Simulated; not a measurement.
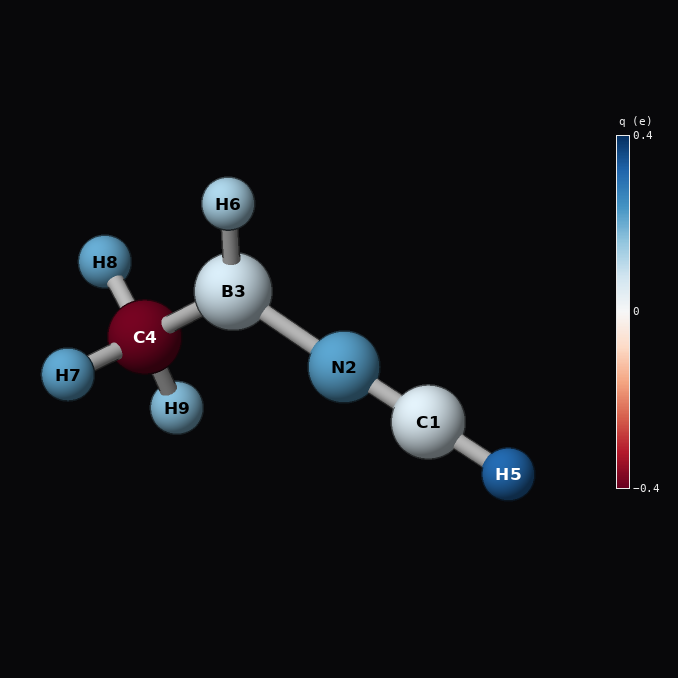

Atoms are coloured by their Mulliken charges. The species has charge +1 and is a spin singlet. The geometry was computed by an optimisation with PBE0-D4/def2-TZVP. No frequency run is at hand to confirm it as a minimum. Level of theory: RKS PBE0-D4/def2-TZVP.

Give the Mulliken charges atom by atom.

```
atom  value (e)
  C1       0.06
  N2       0.22
  B3       0.08
  C4      −0.39
  H5       0.31
  H6       0.13
  H7       0.21
  H8       0.21
  H9       0.17
```

Mulliken values depend strongly on the basis set and can even reverse the polarity of a bond.

Run time: a run of the PBE0-D4/def2-TZVP calculation behind this (9 atoms in its input) took 54 s of wall time on 2 threads of Intel Xeon Platinum 8175M. The host was shared, and the program was a development build.
